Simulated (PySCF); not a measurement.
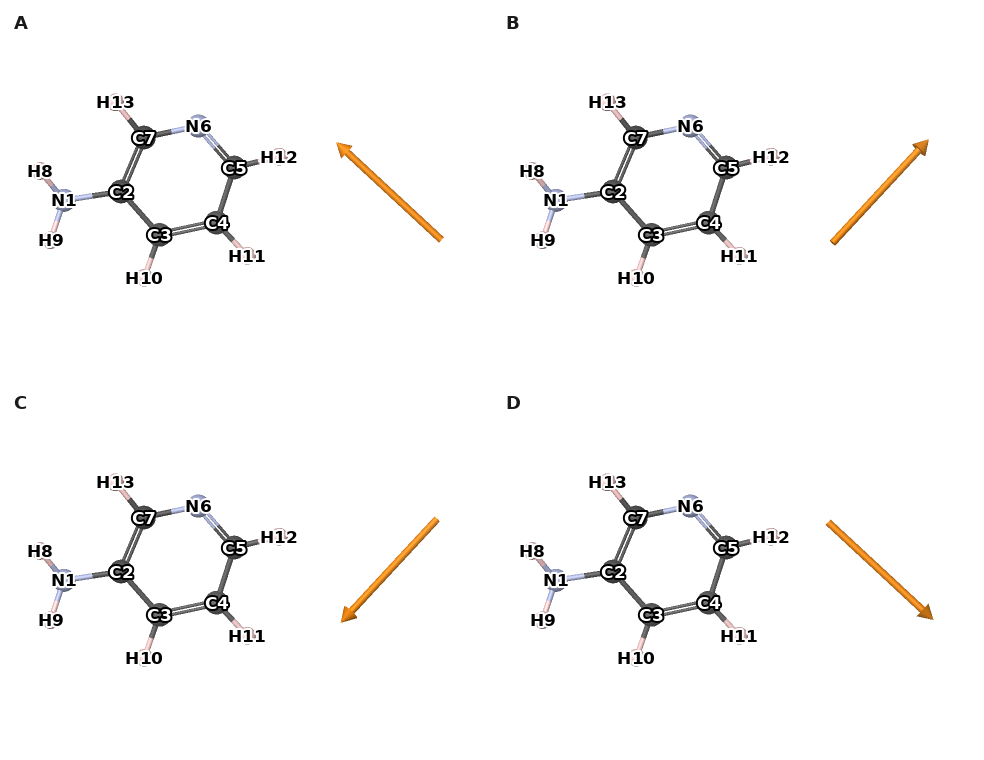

The same molecule four times, each with an arrow. The geometry was computed by an optimisation with PBE0-D3(BJ)/def2-SVP. No frequency run is at hand to confirm it as a minimum. Level of theory: B3LYP/pcJ-1, gas phase (PySCF 2.14.0).

Which arrow points along the dipole moment, from the negative to the positive end?

C. The dipole moment is 3.46 D; it points from the side of H12 to the side of H9 (the outermost atoms at the two ends).

Run time: the B3LYP/pcJ-1 indirect spin-spin coupling run behind this (13 atoms in its input) took 29 s on one thread (processor not recorded).
